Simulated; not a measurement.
# 6 CH3OH in a periodic box: molecular dynamics

Purpose: to see how the packed molecules move, order and perhaps react. The start is relaxed first. Runs: 20 steps of 0.5 fs under a Langevin thermostat at 250 K; 30 steps of 2 fs under a Nosé-Hoover thermostat at 250 K. The molecules were packed at random to 0.794 g/cm³.

All numbers below are computed with an electronic-structure code (DFT r2SCAN+D3(BJ), plane waves, PAW, scalar-relativistic, no spin polarisation).

1 further run of the same task is left out (it didn't finish).

## Step 1: The starting structure

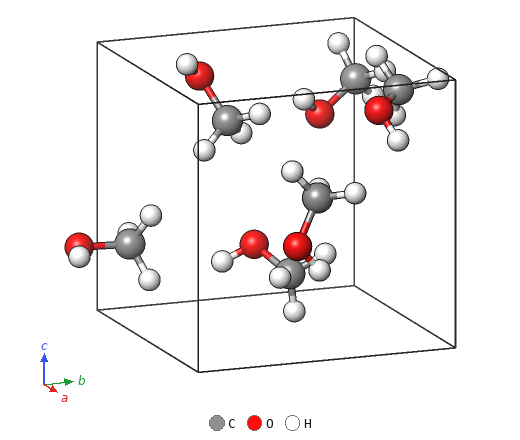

The starting structure, seen slightly off an axis (carbon grey, oxygen red, hydrogen white). Each atom of the cell is drawn once.

Its coordinates follow in the input file.

## Step 2: Relaxing the start

File input.yaml:

```yaml
crystal:
  lattice:
    - [7.380323, 0.0, 0.0]
    - [0.0, 7.380323, 0.0]
    - [0.0, 0.0, 7.380323]
  atoms:
    - { symbol: C, position: [0.4259802, 0.3110266, 0.7607306] }
    - { symbol: O, position: [0.3229358, 0.2431853, 0.9088926] }
    - { symbol: H, position: [0.3358115, 0.3999896, 0.6849075] }
    - { symbol: H, position: [0.4013215, 0.1635117, 0.9780433] }
    - { symbol: H, position: [0.5436402, 0.3900444, 0.8053961] }
    - { symbol: H, position: [0.472553, 0.202772, 0.6702066] }
    - { symbol: C, position: [0.6707813, 0.8802593, 0.8809833] }
    - { symbol: O, position: [0.8085355, 0.7496367, 0.8473074] }
    - { symbol: H, position: [0.5894814, 0.8269557, 0.9920823] }
    - { symbol: H, position: [0.8823901, 0.7950141, 0.7485127] }
    - { symbol: H, position: [0.7265829, 1.0116842, 0.9221702] }
    - { symbol: H, position: [0.5823468, 0.9005334, 0.763293] }
    - { symbol: C, position: [0.9246191, 0.4651727, 0.5738603] }
    - { symbol: O, position: [0.9674938, 0.3706619, 0.4113733] }
    - { symbol: H, position: [0.9295945, 0.3652338, 0.6824026] }
    - { symbol: H, position: [0.963681, 0.4578125, 0.3130663] }
    - { symbol: H, position: [1.022704, 0.5726266, 0.6041209] }
    - { symbol: H, position: [0.7883367, 0.5243139, 0.5703807] }
    - { symbol: C, position: [0.626781, 0.4742259, 0.2211012] }
    - { symbol: O, position: [0.4684488, 0.3983395, 0.300755] }
    - { symbol: H, position: [0.6486781, 0.6039582, 0.2880639] }
    - { symbol: H, position: [0.4468864, 0.2824713, 0.242586] }
    - { symbol: H, position: [0.7468378, 0.3892786, 0.2423854] }
    - { symbol: H, position: [0.6104903, 0.4984836, 0.0753999] }
    - { symbol: C, position: [0.2515322, 1.000007, 0.2879865] }
    - { symbol: O, position: [0.2392221, 0.8076202, 0.2908705] }
    - { symbol: H, position: [0.1128087, 1.0504004, 0.2911874] }
    - { symbol: H, position: [0.3618328, 0.7603671, 0.2880772] }
    - { symbol: H, position: [0.3239549, 1.0536303, 0.4061482] }
    - { symbol: H, position: [0.3172225, 1.05044, 0.164601] }
    - { symbol: C, position: [0.2508027, 0.8790013, 0.8236256] }
    - { symbol: O, position: [0.2900219, 0.7238482, 0.7160991] }
    - { symbol: H, position: [0.1809745, 0.9741968, 0.7349927] }
    - { symbol: H, position: [0.3523654, 0.6374552, 0.7930638] }
    - { symbol: H, position: [0.1616873, 0.8471201, 0.9381888] }
    - { symbol: H, position: [0.3738583, 0.9442778, 0.8753844] }
basis:
  ecutwfc: 500.0
kpoints:
  mp_grid: { grid: [1, 1, 1] }
hamiltonian:
  xc: r2scan
  dispersion: d3bj
scf:
  occupations: { method: fermi_dirac, width: 0.02 }
  lower_state_search: "off"
relax:
  f_tol: 0.3
  max_steps: 15
  adjacent_minimum: "off"
output:
  write_density: true
  write_potential: true
  elf: true
  volumetric_format: npy
```

Launch:

```sh
> dft run input.yaml --threads 1 --pin off --max-ram 3072MiB --backend cpu --events-out ev --progress --plain --runs-dir out
```

The program printed, shortened:

```text
Warning: the engine holds no damping parameters fitted to this dispersion correction and functional, so the run takes those fitted to r2scan beside the three-body term, which d3bj leaves out (hamiltonian.dispersion, under Limitations)
Warning: RAYON_NUM_THREADS=1 ignored (pool sized by the plan → 1); use --threads N
[...]
Pseudopotentials: kind: paw
Pseudopotential: C, paw, valence charge 4, recommended cutoff 500 eV (meta_gga), C.paw
Pseudopotential: O, paw, valence charge 6, recommended cutoff 500 eV (meta_gga), O.paw
Pseudopotential: H, paw, valence charge 1, recommended cutoff 500 eV (meta_gga), H.paw
Functional definition: r2SCAN
[...]
Crystal: 36 atoms, lattice volume = 402.000 Å³
Basis set: ecut = 500 eV, 10251 PW (Γ), exchange–correlation on 216×216×216 points (64 copies of the dense FFT grid, shifted against one another)
Bands: 78, of which v1, the nominal top of the filled ones, is band 42 counted from 1 (41 counted from 0)
Symmetry: 1 space group operations
Space group: P1 (ITA 1), of the structure as read, at distance tolerance 7.4e-5 Å
k-points: 1
[...]
SCF iter   1: F=-5303.705261 eV  HF=-5304.489453 eV  |F-HF|=7.84e-1  |Δ(HF+E_count)|=         —  Δρ=7.19e-3  dr2=2.47e-1  dr2_τ=2.09e0  ethr=1.77e-3  ⟨swp⟩=6.0  Hψ=376  notcnv=0  defer=12
[...]
relax step   1: F+E_penalty+E_count = -5303.82437790 eV  Δ(F+E_penalty+E_count) = +0.000e0 eV  max|allowed force component| = 6.070e-1 eV/Å  Δτ_max = 0.0000 Å  (7 SCF iters, dr2 threshold 1.00e-4 eV, accepted)
[...]
relax step   6: F+E_penalty+E_count = -5304.88492418 eV  Δ(F+E_penalty+E_count) = -1.312e-1 eV  max|allowed force component| = 4.734e-1 eV/Å  Δτ_max = 0.1923 Å  (6 SCF iters, dr2 threshold 1.00e-4 eV, accepted)
[...]
relax step   7: F+E_penalty+E_count = -5305.00658013 eV  Δ(F+E_penalty+E_count) = -1.217e-1 eV  max|allowed force component| = 3.220e-1 eV/Å  Δτ_max = 0.1919 Å  (9 SCF iters, accepted)
[...]
```

## Step 3: More of the same log: start relaxed

Output, continued:

```text
relax step   8: F+E_penalty+E_count = -5305.11086760 eV  Δ(F+E_penalty+E_count) = -1.043e-1 eV  max|allowed force component| = 2.810e-1 eV/Å  Δτ_max = 0.1950 Å  (8 SCF iters, accepted)
preconditioner: auto → Resta (q_TF=auto, 2.102 Å⁻¹)  ε∞=2.1  [insulator: Δε(μ)=5.300 eV  Ē_g=15.089 eV  σ=0.020 eV  W_gap=1.00  n_scr=80 (ndim 8)  ℏωp=15.7 eV  f_vac=0.310  D(μ)=0.00/eV (n_scr^D=0)  ε∞_Penn≈2.1  vacuum switching on, ρ_ref=1.7e-2 e/Å³]
relax step   9: F+E_penalty+E_count = -5305.20246672 eV  Δ(F+E_penalty+E_count) = -9.160e-2 eV  max|allowed force component| = 1.691e-1 eV/Å  Δτ_max = 0.1999 Å  (9 SCF iters, accepted)
preconditioner: auto → Resta (q_TF=auto, 2.102 Å⁻¹)  ε∞=2.1  [insulator: Δε(μ)=5.282 eV  Ē_g=15.096 eV  σ=0.020 eV  W_gap=1.00  n_scr=80 (ndim 8)  ℏωp=15.7 eV  f_vac=0.312  D(μ)=0.00/eV (n_scr^D=0)  ε∞_Penn≈2.1  vacuum switching on, ρ_ref=1.7e-2 e/Å³]
relax step  10: F+E_penalty+E_count = -5305.28646749 eV  Δ(F+E_penalty+E_count) = -8.400e-2 eV  max|allowed force component| = 2.267e-1 eV/Å  Δτ_max = 0.1994 Å  (8 SCF iters, accepted)
preconditioner: auto → Resta (q_TF=auto, 2.102 Å⁻¹)  ε∞=2.1  [insulator: Δε(μ)=5.318 eV  Ē_g=15.090 eV  σ=0.020 eV  W_gap=1.00  n_scr=80 (ndim 8)  ℏωp=15.7 eV  f_vac=0.311  D(μ)=0.00/eV (n_scr^D=0)  ε∞_Penn≈2.1  vacuum switching on, ρ_ref=1.7e-2 e/Å³]
relax step  11: F+E_penalty+E_count = -5305.36776070 eV  Δ(F+E_penalty+E_count) = -8.129e-2 eV  max|allowed force component| = 2.684e-1 eV/Å  Δτ_max = 0.1983 Å  (8 SCF iters, accepted)
NSCF: frozen V_eff on 1 k-points
the band table was solved once a step of the walk had ended and its energy, with any forces and stress, was formed, with the checks that follow a solve (501 applications of the Hamiltonian). They found nothing against the state; the energy, forces and stress were not computed again (output.eigenvalues in the input reference)
preconditioner: auto → Resta (q_TF=auto, 2.102 Å⁻¹)  ε∞=2.1  [insulator: Δε(μ)=5.357 eV  Ē_g=15.119 eV  σ=0.020 eV  W_gap=1.00  n_scr=80 (ndim 8)  ℏωp=15.7 eV  f_vac=0.309  D(μ)=0.00/eV (n_scr^D=0)  ε∞_Penn≈2.1]
NSCF: frozen V_eff on 1 k-points
the band table was solved once a step of the walk had ended and its energy, with any forces and stress, was formed, with the checks that follow a solve (323 applications of the Hamiltonian). They found nothing against the state; the energy, forces and stress were not computed again (output.eigenvalues in the input reference)
WARN: The input density's exchange-correlation potential varies sharply where the density is thin. Do not read a vacuum level from v_tot or v_xc, or from such a field of the output density. On a cell that repeats whose density bears no net charge and no dipole along the vacuum's axis use v_es (v_loc + v_h of the components); under efield.dipole_correction with no amplitude use v_es + v_field, which holds any external_charges[].barrier, or the levels of the report's work_function block, which leave it out; under a non-zero efield.amplitude the vacuum is tilted and has no level; on a cell that repeats and bears such a dipole with no correction it is tilted too, and efield.dipole_correction with no amplitude gives each side of its ramp a level where efield: is served; in a cell that repeats whose density bears a net charge (total_charge, or a fill off its count) it is curved and has none; of a slab under crystal.periodic whose density bears no net charge use v_es, which has a level on each side, short of where the two are joined; of another it falls or rises all the way out and has none; of a slab beside external_charges read slab_vacuum_level instead, which it has where they leave it neutral. The grid or the basis barely resolves most such structure, and the values can differ between equally converged runs; as a rule a tighter scf.convergence.dr2_threshold does not remove it. Where the density itself ripples (under the LDA too) a higher basis.ecutwfc lessens it. The files hold the spikes' plane waves up to the density's cutoff. Files: v_tot and the like, and their columns of v_z.tsv (output.write_potential); v_xc and the like, and their columns of v_comp_z.tsv (output.write_potential_components); where files of the output density stand in their place, no point of their own thin density is over the threshold below, and this is of outcome.potential() and, of a run that writes arrays (npy), the arrays of these names. Measured: with its Gaussian average of σ = 0.25 Å subtracted twice, the exchange-correlation potential is over 0.1 eV at 2761 of the grid points where the equally averaged density (valence and model cores) is under 1e-3 e/Å³, and 2.67 eV at the most among them, at an averaged density of 7.0e-4 e/Å³. See output.write_potential in the manual, Limitations
Free energy (F): -5305.367761 eV
Harris-Foulkes:  -5305.367761 eV  (|F-HF|=1.75e-8)
Internal energy: -5305.367761 eV  (E = F + TS)
E sigma→0 (E₀):  -5305.367761 eV
Fermi energy:    -0.021400 eV
--- Per-component energies (eV) ---
  E_band       = -824.962301
  E_kinetic    = 1937.344514
  E_local      = -6818.572860  (includes V_loc(G=0)·N_el)
  E_nonlocal   = 487.009447
  E_hartree    = 2550.379403
  E_xc         = -936.014687
  E_vxc        = -1333.149936  (∫ρ·V_xc dr)
  E_paw        = -1581.376229  (= ΣΔE_a)
  E_vpaw       = -283.439634  (= ΣTr[D̂ρ^β])
  E_aug_tail   = -0.005332  (compensation charges beyond the density's cutoff)
  E_vtau       = 85.090106  (kinetic-family band-sum trace: ∫τ·v_τ [+ j·A + Jᵃ·Aᵃ] dr)
  E_ewald      = -943.189496
  E_disp       = -0.602235  (pairwise vdW)
  E_core_change = -0.340288  (= ΣΔE_core)
  E_smearing   = -0.000000  (= −TS)
  E_closure    = -0.000000  (closes the sum)
  Σ components = -5305.367761   (vs F -5305.367761, Δ=0.00e0)
--- Forces (eV/Å), atoms counted from 1 ---
  atom   1  C     -0.12543186     0.19087517     0.14620762
  atom   2  O      0.26831494    -0.14948418    -0.07952297
  atom   3  H      0.09361454    -0.12870704     0.19572163
  atom   4  H     -0.08166386     0.17379477    -0.14770595
  atom   5  H     -0.21070352    -0.06035752    -0.02518461
  atom   6  H      0.00469409     0.04481570    -0.02440592
  atom   7  C      0.02100184    -0.04973395    -0.00912836
  atom   8  O     -0.03562909     0.01764271    -0.00676685
  atom   9  H      0.00160563    -0.01002081    -0.01169565
  atom  10  H      0.03188858    -0.01250133     0.01517410
  atom  11  H     -0.00522985    -0.01548297    -0.01664413
  atom  12  H      0.01511794    -0.01487425    -0.00056866
  atom  13  C      0.05493884    -0.04087626    -0.05296606
  atom  14  O      0.00209394     0.05664823     0.05284295
  atom  15  H      0.01790977     0.03175653    -0.05180138
  atom  16  H      0.00120798    -0.03853397    -0.00612805
  atom  17  H     -0.00157053    -0.04140033    -0.02496883
  atom  18  H      0.02983570    -0.02088033    -0.01828935
  atom  19  C     -0.04178082     0.02639531     0.10369463
[...]
  atom  20  O      0.06978458    -0.03962713    -0.10328975
  atom  21  H     -0.03035243    -0.08524266    -0.03608595
  atom  22  H      0.03051841     0.04168198     0.01993783
  atom  23  H     -0.04921105     0.01157730    -0.00696532
  atom  24  H     -0.01117169    -0.01226164     0.00750564
  atom  25  C      0.05225215    -0.08174501     0.01238653
  atom  26  O      0.09413253     0.07173183     0.06426233
  atom  27  H      0.00533471     0.00857147     0.00659684
  atom  28  H     -0.03110261     0.05838982    -0.01451707
  atom  29  H     -0.02730877    -0.00757369    -0.09233673
  atom  30  H     -0.08237852    -0.03710333     0.05903688
  atom  31  C      0.06014195     0.01814013     0.01344351
  atom  32  O     -0.08504639    -0.02281600     0.05543969
  atom  33  H      0.00839833     0.00654673     0.00324463
  atom  34  H     -0.00515541     0.07385501    -0.04978741
  atom  35  H     -0.01611682     0.03703004     0.00635765
  atom  36  H     -0.02294318    -0.00032390     0.01689319
  max |Σ_I F_I| component: 9.36e-5 eV/Å
--- Band table (eV) ---
  k-point 0: bands = ["-23.5469", "-23.3728", "-23.1106", "-23.0018", "-22.9501", "-22.7838", "-14.2951", "-14.0900", "-14.0502", "-14.0029", "-13.8685", "-13.6683", "-9.6484", "-9.5505", "-9.3568", "-9.2974", "-9.0972", "-8.9487", "-7.8044", "-7.7374", "-7.5930", "-7.4583", "-7.4137", "-7.2160", "-7.1885", "-7.0407", "-6.9116", "-6.8452", "-6.7410", "-6.7067", "-5.2344", "-5.1070", "-4.8680", "-4.6334", "-4.5542", "-4.2833", "-3.4264", "-3.3497", "-3.0891", "-3.0294", "-2.9101", "-2.6997", "2.6569", "3.8054", "4.4580", "4.6506", "4.8811", "5.1198", "5.2827", "5.5075", "5.6388", "6.0391", "6.1169", "6.2263", "6.6821", "6.8154", "7.0248", "7.1211", "7.3705", "7.5959", "7.8288", "7.9702", "8.2674", "8.4618", "8.5765", "8.7966", "8.9706", "9.1671", "9.3368", "9.4042", "9.6009", "9.6528", "9.8528", "9.9290", "10.1709", "10.3496", "10.5778", "10.6734"]
--- Relaxed structure (11 steps of the walk, 11 accepted, 0 SCFs on fresh bases) ---
  F+E_penalty+E_count = -5305.36776070 eV   max|allowed force component| = 2.684e-1 eV/Å
  atoms:
    - { symbol: C, position: [0.4286301113036427, 0.3423030079716258, 0.7321085572964224] }
    - { symbol: O, position: [0.2926715856687105, 0.37336668966345166, 0.8696239840531886] }
    - { symbol: H, position: [0.3915129325689943, 0.42600712207598235, 0.6158401479936614] }
    - { symbol: H, position: [0.3058882223811658, 0.280952175009918, 0.9615095278251419] }
    - { symbol: H, position: [0.5643567469781117, 0.3834905293688138, 0.7782528923479326] }
    - { symbol: H, position: [0.4309839729832272, 0.19968264571472602, 0.6919730772044922] }
    - { symbol: C, position: [0.6995119540575941, 0.853666840888367, 0.8733512443494208] }
    - { symbol: O, position: [0.8232015122403555, 0.7064890054660659, 0.87495869172686] }
    - { symbol: H, position: [0.604776992329986, 0.8300728821366443, 0.9841840549372712] }
    - { symbol: H, position: [0.9156276454545874, 0.7273337160470498, 0.7851975505513701] }
    - { symbol: H, position: [0.767335308903967, 0.983907572941577, 0.8963417820070718] }
    - { symbol: H, position: [0.6209243694561881, 0.8599189822542523, 0.7476497924324262] }
    - { symbol: C, position: [0.9941920248366009, 0.4334221920101055, 0.5058620291461061] }
    - { symbol: O, position: [1.0654109522496922, 0.4204109208793712, 0.3259029422935766] }
    - { symbol: H, position: [1.008095629409108, 0.3012393020095814, 0.570295281058559] }
    - { symbol: H, position: [1.0757250660026103, 0.5442803885207367, 0.2823127792085922] }
    - { symbol: H, position: [1.0692663026939655, 0.5326024385210297, 0.5864201775390517] }
    - { symbol: H, position: [0.8503173920492716, 0.47033569967619343, 0.5051318898250813] }
    - { symbol: C, position: [0.6083131512654237, 0.4866024235426234, 0.19903414069602413] }
    - { symbol: O, position: [0.45657386175956094, 0.4957495296200781, 0.3208479094087561] }
    - { symbol: H, position: [0.6971618096437547, 0.5993632587054024, 0.2338788983017523] }
    - { symbol: H, position: [0.3624998899697996, 0.4100083712286908, 0.28835750428662377] }
    - { symbol: H, position: [0.6846393001404659, 0.36091336711936334, 0.2165402076282388] }
    - { symbol: H, position: [0.566585580197213, 0.5017511842625049, 0.05819493006975871] }
    - { symbol: C, position: [0.24259919276205938, 0.9351626849277251, 0.3454267136619986] }
    - { symbol: O, position: [0.214778850712378, 0.7643953273559322, 0.2608286432695104] }
    - { symbol: H, position: [0.125261803601197, 1.0199459431860476, 0.3167535988383664] }
    - { symbol: H, position: [0.3164423355232082, 0.6847857696116163, 0.2924776359393321] }
    - { symbol: H, position: [0.2583135574512267, 0.920134216030408, 0.49239794723490116] }
    - { symbol: H, position: [0.3639105638165276, 1.0029489918210783, 0.2911271510520066] }
    - { symbol: C, position: [0.20881174896418048, 0.9076039984242625, 0.8722119237889469] }
    - { symbol: O, position: [0.25403991730718906, 0.7473416138844381, 0.7759960834445507] }
    - { symbol: H, position: [0.1551746657220433, 1.0049184943335185, 0.7743711953352971] }
    - { symbol: H, position: [0.2616953361743114, 0.6455670449678136, 0.8593366217008483] }
    - { symbol: H, position: [0.1086669432888026, 0.8817370423256082, 0.9773928360090736] }
    - { symbol: H, position: [0.3292977701328807, 0.9671445274973988, 0.9361559575377891] }
```

Wall time 5.5 min (1 thread of Arm Neoverse V2, shared host); peak memory 1 GiB.

The steps of the relaxation:

```csv
step,energy from step 1 (eV/cell),largest force component (eV/Å)
1,0.0000,0.6070
2,-0.4088,0.4201
3,-0.6308,0.7323
4,-0.7898,1.0480
5,-0.9293,0.9148
6,-1.0605,0.4734
7,-1.1822,0.3220
8,-1.2865,0.2810
9,-1.3781,0.1691
10,-1.4621,0.2267
11,-1.5434,0.2684
```

Step 1 is the start.

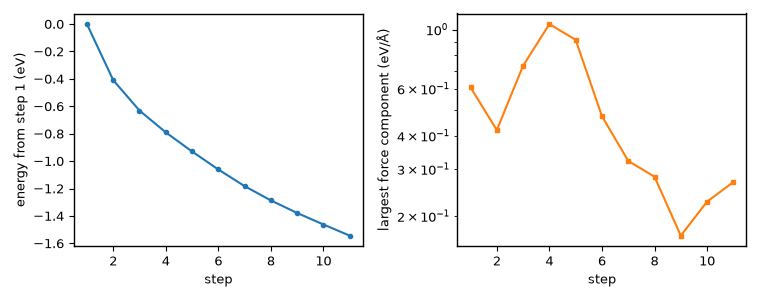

How energy and force went from step to step.

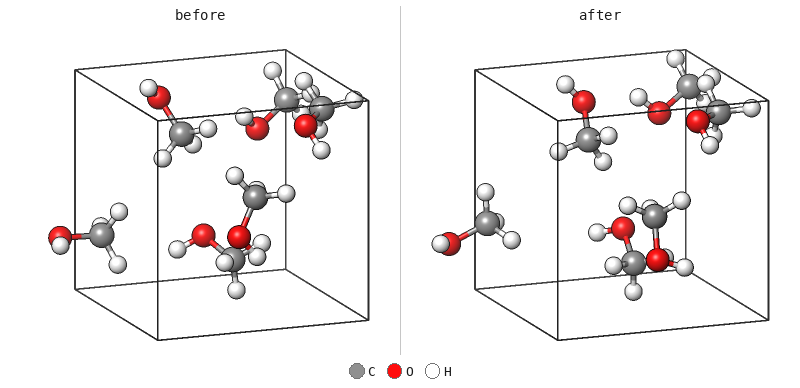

The structure before (left) and after (right), drawn at the same scale. Each atom of the cell is drawn once.

Largest move: H29, 1.27 Å.

(Continued in part 2 of 3.)
